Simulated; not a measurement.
## AlH3OF2: geometry relaxation

The run: geometry relaxation of AlH3OF2. Method and program: RKS PBE-D4/def2-SVP.

The input holds or restrains some coordinates. It belongs to a series of runs on one base structure; here: pulled along the bonds that form and break, towards end B.

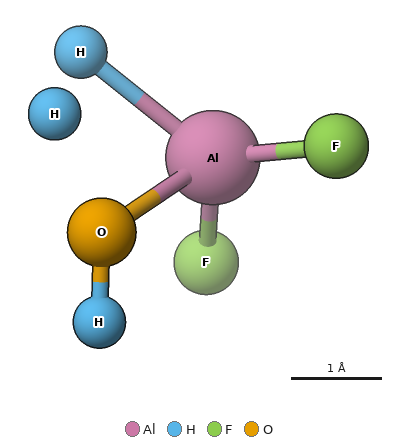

Figure 1. The structure as given in the input (ball-and-stick view, seen at a tilt). Sticks mark near contacts.

Input file:
```yaml
crystal:
  periodic: [false, false, false]
  atoms:
    - { symbol: Al, position_ang: [0.0, 0.0, 0.0] }
    - { symbol: H, position_ang: [0.0, 0.0, 1.91] }
    - { symbol: F, position_ang: [1.4635, 0.0, -0.845] }
    - { symbol: F, position_ang: [-1.4635, 0.0, -0.845] }
    - { symbol: O, position_ang: [0.0869, -1.972, 0.6559] }
    - { symbol: H, position_ang: [-0.4595, -2.5566, 0.0397] }
    - { symbol: H, position_ang: [0.0439, -0.9965, 1.8084] }
basis:
  gaussian: { orbitals: def2-SVP }
hamiltonian:
  xc: pbe
  dispersion: d4
relax:
  f_tol: 0.15
  max_steps: 25
  restrain:
    - { distance: [0, 4], at: 1.78, k: 30.0 }
    - { distance: [6, 1], at: 0.66, k: 30.0 }
    - { distance: [0, 1], at: 2.76, k: 30.0 }
    - { distance: [6, 4], at: 2.21, k: 30.0 }
```

Hardware: 1 thread of Arm Neoverse V2, 24 GiB of memory available, shared host.

Command:
```bash
dft run input.yaml --threads 1 --pin off --max-ram 2048MiB --backend cpu --events-out ev --progress --plain --runs-dir out
```

Log:
```
The last accepted step is kept in [file] (removed where the run ends without a failure and the disk answers)
Engine: dft, aarch64-unknown-linux-gnu
Functional definition: PBE
  parameter kappa = 0.804
  parameter beta = 0.06672455060314922
  exchange = pbe_x(kappa = kappa, mu = beta*pi^2/3)
  correlation = pbe_c(beta = beta)
806 factors; their error is unknown
mean field evaluation 1: about -14100.1846 eV, gradient 7.4e1 eV
mean field evaluation 2: about -13993.1396 eV, gradient 2.0e2 eV
mean field evaluation 4: about -14109.4604 eV, gradient 1.8e1 eV
mean field evaluation 8: about -14110.0122 eV, gradient 2.4e-1 eV
mean field evaluation 16: about -14109.9701 eV, gradient 8.9e-5 eV
mean field -14109.97013216 eV, -518.5318382755 hartree, gradient 2.7e-5 eV, S^2 0.000000; 0 other end points of the search recorded, 0 dependent functions left out
the calculation of the forces begins
reference -14109.97017128 eV, -518.5318397134 hartree; 21, 21 occupied and 54, 54 virtual orbitals, 806 factors
relax step   1: F+E_penalty+E_count = -14110.07020828 eV  Δ(F+E_penalty+E_count) = +0.000e0 eV  max|allowed force component| = 4.449e0 eV/Å  E_restraint = 21.28755059 eV  max|allowed force component, restraints' pulls added| = 2.421e1 eV/Å  Δτ_max = 0.0000 Å  (26 SCF iters, accepted)
  distance Al 0 - O 4 = 2.0800 Å
  distance H 6 - H 1 = 1.0026 Å
  distance Al 0 - H 1 = 1.9100 Å
  distance H 6 - O 4 = 1.5105 Å
these checks for a lower state are left out or cut short: starts, cluster_reference, orbital_swaps, neighbouring_geometries, increment
806 factors; their error is unknown
mean field -14110.49206427 eV, -518.5510189269 hartree, gradient 2.3e-5 eV, S^2 0.000000; 0 other end points of the search recorded, 0 dependent functions left out
the calculation of the forces begins
reference -14110.49210389 eV, -518.5510203828 hartree; 21, 21 occupied and 54, 54 virtual orbitals, 806 factors
relax step   2: F+E_penalty+E_count = -14110.58863802 eV  Δ(F+E_penalty+E_count) = -5.184e-1 eV  max|allowed force component| = 4.961e0 eV/Å  E_restraint = 8.24187448 eV  max|allowed force component, restraints' pulls added| = 1.470e1 eV/Å  Δτ_max = 0.1949 Å  (34 SCF iters, accepted)
  distance Al 0 - O 4 = 1.9740 Å
  distance H 6 - H 1 = 0.8268 Å
  distance Al 0 - H 1 = 2.2266 Å
  distance H 6 - O 4 = 1.7634 Å
these checks for a lower state are left out or cut short: starts, cluster_reference, orbital_swaps, neighbouring_geometries, increment
806 factors; their error is unknown
mean field evaluation 32: about -14111.0597 eV, gradient 3.1e-4 eV
mean field -14111.05966597 eV, -518.5718779048 hartree, gradient 2.3e-5 eV, S^2 0.000000; 0 other end points of the search recorded, 0 dependent functions left out
the calculation of the forces begins
reference -14111.05970472 eV, -518.5718793288 hartree; 21, 21 occupied and 54, 54 virtual orbitals, 806 factors
relax step   3: F+E_penalty+E_count = -14111.15704177 eV  Δ(F+E_penalty+E_count) = -5.684e-1 eV  max|allowed force component| = 4.144e0 eV/Å  E_restraint = 1.55435953 eV  max|allowed force component, restraints' pulls added| = 7.672e0 eV/Å  Δτ_max = 0.1948 Å  (32 SCF iters, accepted)
  distance Al 0 - O 4 = 1.8406 Å
  distance H 6 - H 1 = 0.7231 Å
  distance Al 0 - H 1 = 2.5075 Å
  distance H 6 - O 4 = 2.0306 Å
these checks for a lower state are left out or cut short: starts, cluster_reference, orbital_swaps, neighbouring_geometries, increment
806 factors; their error is unknown
mean field -14111.55675364 eV, -518.5901455396 hartree, gradient 2.5e-5 eV, S^2 0.000000; 0 other end points of the search recorded, 0 dependent functions left out
the calculation of the forces begins
reference -14111.55679208 eV, -518.5901469521 hartree; 21, 21 occupied and 54, 54 virtual orbitals, 806 factors
relax step   4: F+E_penalty+E_count = -14111.65220241 eV  Δ(F+E_penalty+E_count) = -4.952e-1 eV  max|allowed force component| = 2.455e0 eV/Å  E_restraint = 0.07965066 eV  max|allowed force component, restraints' pulls added| = 1.213e0 eV/Å  Δτ_max = 0.1959 Å  (29 SCF iters, accepted)
  distance Al 0 - O 4 = 1.7385 Å
  distance H 6 - H 1 = 0.7126 Å
  distance Al 0 - H 1 = 2.7362 Å
  distance H 6 - O 4 = 2.1941 Å
these checks for a lower state are left out or cut short: starts, cluster_reference, orbital_swaps, neighbouring_geometries, increment
806 factors; their error is unknown
mean field -14111.70406968 eV, -518.5955593042 hartree, gradient 1.5e-5 eV, S^2 0.000000; 0 other end points of the search recorded, 0 dependent functions left out
the calculation of the forces begins
reference -14111.70410810 eV, -518.5955607160 hartree; 21, 21 occupied and 54, 54 virtual orbitals, 806 factors
relax step   5: F+E_penalty+E_count = -14111.80039244 eV  Δ(F+E_penalty+E_count) = -1.482e-1 eV  max|allowed force component| = 2.087e0 eV/Å  E_restraint = 0.07418550 eV  max|allowed force component, restraints' pulls added| = 1.617e0 eV/Å  Δτ_max = 0.1945 Å  (30 SCF iters, accepted)
  distance Al 0 - O 4 = 1.7552 Å
  distance H 6 - H 1 = 0.7182 Å
  distance Al 0 - H 1 = 2.7825 Å
  distance H 6 - O 4 = 2.2309 Å
these checks for a lower state are left out or cut short: starts, cluster_reference, orbital_swaps, neighbouring_geometries, increment
806 factors; their error is unknown
mean field -14111.79860131 eV, -518.5990332775 hartree, gradient 1.8e-5 eV, S^2 0.000000; 0 other end points of the search recorded, 0 dependent functions left out
the calculation of the forces begins
reference -14111.79864025 eV, -518.5990347086 hartree; 21, 21 occupied and 54, 54 virtual orbitals, 806 factors
relax step   6: F+E_penalty+E_count = -14111.89416604 eV  Δ(F+E_penalty+E_count) = -9.377e-2 eV  max|allowed force component| = 1.249e0 eV/Å  E_restraint = 0.11275797 eV  max|allowed force component, restraints' pulls added| = 7.012e-1 eV/Å  Δτ_max = 0.2000 Å  (31 SCF iters, accepted)
  distance Al 0 - O 4 = 1.7451 Å
  distance H 6 - H 1 = 0.7377 Å
  distance Al 0 - H 1 = 2.7465 Å
  distance H 6 - O 4 = 2.2192 Å
these checks for a lower state are left out or cut short: starts, cluster_reference, orbital_swaps, neighbouring_geometries, increment
806 factors; their error is unknown
mean field evaluation 64: about -14111.8285 eV, gradient 1.5e-5 eV
mean field -14111.82853137 eV, -518.6001331869 hartree, gradient 1.5e-5 eV, S^2 0.000000; 0 other end points of the search recorded, 0 dependent functions left out
the calculation of the forces begins
reference -14111.82856973 eV, -518.6001345967 hartree; 21, 21 occupied and 54, 54 virtual orbitals, 806 factors
relax step   7: F+E_penalty+E_count = -14111.92455282 eV  Δ(F+E_penalty+E_count) = -3.039e-2 eV  max|allowed force component| = 9.213e-1 eV/Å  E_restraint = 0.13117050 eV  max|allowed force component, restraints' pulls added| = 1.586e0 eV/Å  Δτ_max = 0.1182 Å  (27 SCF iters, accepted)
  distance Al 0 - O 4 = 1.7528 Å
  distance H 6 - H 1 = 0.7491 Å
  distance Al 0 - H 1 = 2.7535 Å
  distance H 6 - O 4 = 2.2150 Å
these checks for a lower state are left out or cut short: starts, cluster_reference, orbital_swaps, neighbouring_geometries, increment
806 factors; their error is unknown
mean field -14111.80063011 eV, -518.5991078344 hartree, gradient 2.2e-5 eV, S^2 0.000000; 0 other end points of the search recorded, 0 dependent functions left out
the calculation of the forces begins
reference -14111.80066865 eV, -518.5991092509 hartree; 21, 21 occupied and 54, 54 virtual orbitals, 806 factors
relax step   8: F+E_penalty+E_count = -14111.89673224 eV  Δ(F+E_penalty+E_count) = +2.782e-2 eV  max|allowed force component| = 1.812e0 eV/Å  E_restraint = 0.07552318 eV  max|allowed force component, restraints' pulls added| = 1.934e-1 eV/Å  Δτ_max = 0.0962 Å  (26 SCF iters, accepted)
  distance Al 0 - O 4 = 1.7489 Å
  distance H 6 - H 1 = 0.7233 Å
  distance Al 0 - H 1 = 2.7554 Å
  distance H 6 - O 4 = 2.2168 Å
these checks for a lower state are left out or cut short: starts, cluster_reference, orbital_swaps, neighbouring_geometries, increment
806 factors; their error is unknown
mean field -14111.80870001 eV, -518.5994043980 hartree, gradient 1.9e-5 eV, S^2 0.000000; 0 other end points of the search recorded, 0 dependent functions left out
the calculation of the forces begins
reference -14111.80873852 eV, -518.5994058130 hartree; 21, 21 occupied and 54, 54 virtual orbitals, 806 factors
relax step   9: F+E_penalty+E_count = -14111.90490524 eV  Δ(F+E_penalty+E_count) = -8.173e-3 eV  max|allowed force component| = 1.717e0 eV/Å  E_restraint = 0.08192720 eV  max|allowed force component, restraints' pulls added| = 1.370e-2 eV/Å  Δτ_max = 0.0211 Å  (26 SCF iters, accepted)
  distance Al 0 - O 4 = 1.7481 Å
  distance H 6 - H 1 = 0.7261 Å
  distance Al 0 - H 1 = 2.7552 Å
  distance H 6 - O 4 = 2.2172 Å
806 factors; their error is unknown
mean field evaluation 96: about -14111.8087 eV, gradient 5.3e-5 eV
```

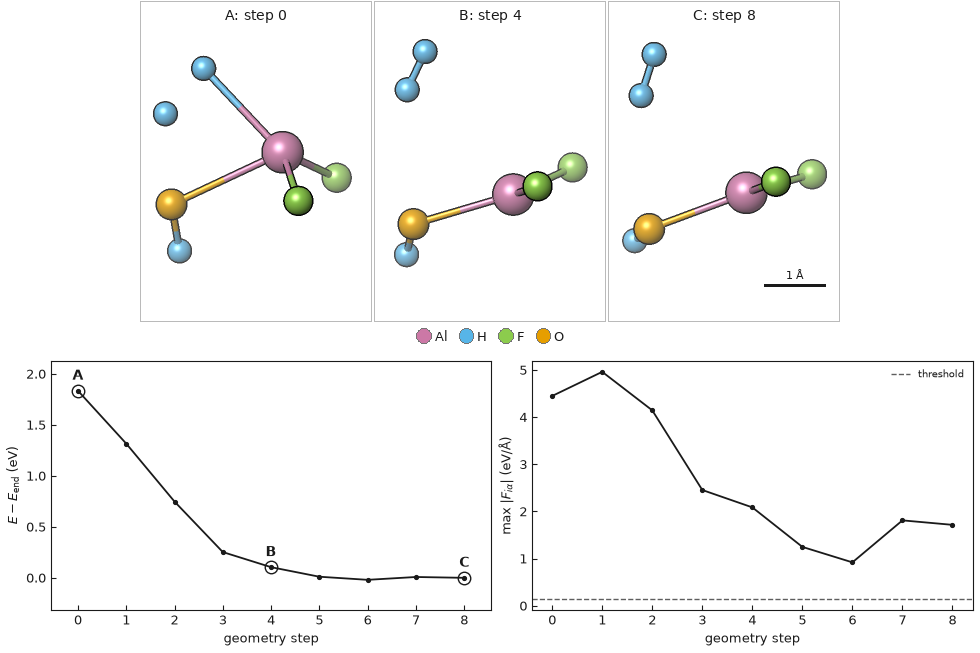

Figure 2. Frames of the restrained relaxation (ball-and-stick view, seen at a tilt) above the curves, on which the letters mark them (the first geometry is step 0 here and step 1 in the log).

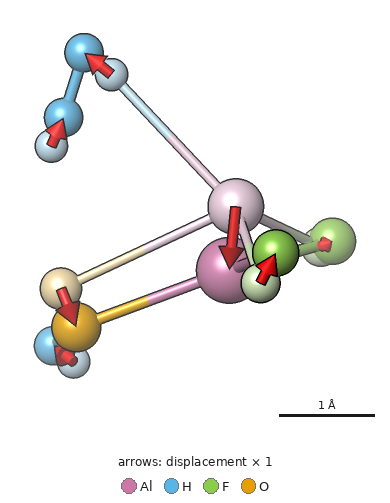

Figure 3. Start (faint) and end (solid) with the displacements as red arrows, at true length (ball-and-stick view, seen at a tilt). The two geometries are laid on each other by the best rigid fit. After 8 geometry steps the energy has fallen by 1.835 eV. Largest force component: 4.4 eV/Å at the start, 1.7 eV/Å at the end. The atom that moves furthest after the best rigid fit is Al1 (0.68 Å). By element the largest moves are Al 0.68 Å, O 0.44 Å, H 0.37 Å, F 0.36 Å. Among the contacts that change: Al1–H2 1.910 → 2.755 Å, Al1–O5 2.080 → 1.748 Å, H2–H7 1.003 → 0.726 Å, O5–H6 1.010 → 0.972 Å. New bonds form: H2–H7 (1.00 → 0.73 Å). Among the angles that change: F3–Al1–O5 97.0° → 118.8°, F4–Al1–O5 101.2° → 121.9°, Al1–O5–H6 109.5° → 117.9°. (Atoms are counted from 1 in the order of the input.)

```
mean field -14111.80870001 eV, -518.5994043980 hartree, gradient 1.9e-5 eV, S^2 0.000000; 1 other end points of the search recorded, 0 dependent functions left out
the calculation of the forces begins
reference -14111.80873852 eV, -518.5994058130 hartree; 21, 21 occupied and 54, 54 virtual orbitals, 806 factors
Total energy: -14111.90494375 eV, -518.6029412900 hartree
Atom 0 at     0.047962    -0.505965    -0.435052 Å, force     0.064928    -0.849716     0.499881 eV/Å
Atom 1 at     0.027206    -0.065151     2.284616 Å, force    -0.057233     1.716654     0.812456 eV/Å
Atom 2 at     1.443836     0.352860    -0.712941 Å, force     0.000444    -0.003572     0.000142 eV/Å
Atom 3 at    -1.414502     0.155956    -0.883349 Å, force    -0.001853     0.001942     0.001397 eV/Å
Atom 4 at     0.168135    -2.116650     0.233560 Å, force    -0.055012     0.730089    -0.532784 eV/Å
Atom 5 at    -0.646104    -2.644048     0.300674 Å, force     0.003600     0.004912     0.002642 eV/Å
Atom 6 at     0.044766    -0.702103     1.936491 Å, force     0.045125    -1.600309    -0.783734 eV/Å
Dipole moment:    -0.274237    -0.275011     0.147320 e Å
```

Trajectory as extended XYZ (Å, eV, eV/Å), 9 frames, from step=1 to step=9:
```
7
Properties=species:S:1:pos:R:3:forces:R:3 step=1 energy=-14110.07021
Al    0.0000    0.0000    0.0000    0.4460  -4.4490   0.2360
H     0.0000    0.0000    1.9100    0.2166  -0.4668  -0.2524
F     1.4635    0.0000   -0.8450   -0.3645   1.0177   0.3267
F    -1.4635    0.0000   -0.8450    0.2892   0.7772   0.4501
O     0.0869   -1.9720    0.6559   -0.3090   2.1535  -1.0049
H    -0.4595   -2.5566    0.0397    0.4078   0.6576   1.3766
H     0.0439   -0.9965    1.8084   -0.6862   0.3098  -1.1320
7
Properties=species:S:1:pos:R:3:forces:R:3 step=2 energy=-14110.58864
Al    0.0048   -0.1087   -0.1278    0.2104  -4.9605   0.8570
H     0.0047   -0.0510    2.0981    0.1359   0.2175  -0.1393
F     1.4839    0.0125   -0.8651    0.3171   1.1675  -0.0507
F    -1.4816    0.0091   -0.8614   -0.2481   0.9169   0.0615
O     0.1011   -1.9646    0.5381   -0.0396   2.6295  -0.3820
H    -0.4717   -2.5675    0.0353   -0.1760  -0.1090  -0.0024
H     0.0301   -0.8549    1.9067   -0.1997   0.1381  -0.3440
7
Properties=species:S:1:pos:R:3:forces:R:3 step=3 energy=-14111.15704
Al    0.0083   -0.2541   -0.2574    0.0855  -4.1442   0.8566
H     0.0057   -0.0521    2.2420   -0.0048   2.3762   0.6340
F     1.5027    0.0402   -0.8738    0.5656   1.1604  -0.1724
F    -1.4980    0.0317   -0.8677   -0.4164   0.8833  -0.1041
O     0.1111   -1.9622    0.4207    0.6275   2.5380   0.0269
H    -0.4844   -2.5806    0.0142   -0.8754  -0.7713  -0.4789
H     0.0259   -0.7478    2.0459    0.0181  -2.0424  -0.7621
7
Properties=species:S:1:pos:R:3:forces:R:3 step=4 energy=-14111.65220
Al    0.0153   -0.4125   -0.3724    0.2541  -1.2166   0.0111
H     0.0062   -0.0133    2.3345   -0.0428   2.4554   0.7555
F     1.5295    0.1161   -0.8624   -0.5238   0.5015   0.1210
F    -1.5146    0.0829   -0.8563    0.4960   0.3093   0.1000
O     0.1286   -1.9890    0.3516    0.1360   0.6183  -0.2189
H    -0.5181   -2.6172    0.0109   -0.3638  -0.4013   0.0391
H     0.0245   -0.6920    2.1182    0.0442  -2.2666  -0.8078
7
Properties=species:S:1:pos:R:3:forces:R:3 step=5 energy=-14111.80039
Al    0.0340   -0.5225   -0.4665    0.4069  -1.3182   1.2894
H     0.0238    0.0343    2.2596    0.0459   2.0870   0.7063
F     1.4731    0.2432   -0.7264    0.2283   0.3292  -0.2406
F    -1.4392    0.1596   -0.7381   -0.4824   0.3310  -0.3412
O     0.1402   -2.0890    0.3180   -0.2650   0.5124  -0.9333
H    -0.5699   -2.7127    0.0699    0.1145   0.0452   0.2259
H     0.0092   -0.6380    2.0075   -0.0482  -1.9867  -0.7065
7
Properties=species:S:1:pos:R:3:forces:R:3 step=6 energy=-14111.89417
Al    0.0470   -0.5108   -0.3755   -0.0652  -0.7042   0.0723
H     0.0462   -0.0583    2.3335   -0.0058   1.2490   0.6561
F     1.4166    0.3626   -0.7262    0.1237  -0.0361   0.1270
F    -1.3892    0.1641   -0.8971   -0.0215  -0.0831   0.1380
O     0.1610   -2.1365    0.2485   -0.7030   0.2537  -0.4174
H    -0.6548   -2.6981    0.2504    0.6853   0.5188   0.0247
H     0.0446   -0.6481    1.8904   -0.0135  -1.1980  -0.6008
7
Properties=species:S:1:pos:R:3:forces:R:3 step=7 energy=-14111.92455
Al    0.0493   -0.5096   -0.4349   -0.0011  -0.8885   0.6592
H     0.0308   -0.0137    2.2735   -0.0013   0.9213   0.2991
F     1.4503    0.3285   -0.7452    0.0100   0.0193  -0.0064
F    -1.4185    0.1684   -0.8461    0.0536  -0.0248  -0.0285
O     0.1585   -2.1067    0.2789   -0.1596   0.6795  -0.6708
H    -0.6238   -2.6847    0.2071    0.1000   0.0866   0.0654
H     0.0248   -0.7073    1.9907   -0.0016  -0.7934  -0.3180
7
Properties=species:S:1:pos:R:3:forces:R:3 step=8 energy=-14111.89673
Al    0.0462   -0.5030   -0.4247    0.1142  -0.8702   0.4227
H     0.0231   -0.0689    2.2962   -0.1106   1.8116   0.8991
F     1.4408    0.3579   -0.7152   -0.0441  -0.0451   0.0423
F    -1.4111    0.1513   -0.8982   -0.0301   0.0184   0.0214
O     0.1589   -2.1176    0.2381    0.0349   0.8064  -0.5265
H    -0.6508   -2.6507    0.2930   -0.0559  -0.0172   0.0098
H     0.0642   -0.6941    1.9348    0.0915  -1.7038  -0.8689
7
Properties=species:S:1:pos:R:3:forces:R:3 step=9 energy=-14111.90490
Al    0.0480   -0.5060   -0.4351    0.0649  -0.8497   0.4999
H     0.0272   -0.0652    2.2846   -0.0572   1.7167   0.8125
F     1.4438    0.3529   -0.7129    0.0004  -0.0036   0.0001
F    -1.4145    0.1560   -0.8833   -0.0019   0.0019   0.0014
O     0.1681   -2.1166    0.2336   -0.0550   0.7301  -0.5328
H    -0.6461   -2.6440    0.3007    0.0036   0.0049   0.0026
H     0.0448   -0.7021    1.9365    0.0451  -1.6003  -0.7837
```

Summary:

```json
{"quantity": "outcome", "value": "converged under the restraints of the input"}
{"quantity": "total energy", "value": "−14111.9049 eV"}
{"quantity": "mean-field energy", "value": "−14111.8087 eV"}
{"quantity": "largest force (length of the vector) at the end, held atoms and coordinates included", "value": "1.900 eV/Å"}
{"quantity": "wall time", "value": "18 s"}
{"quantity": "peak memory", "value": "0.13 GiB"}
```
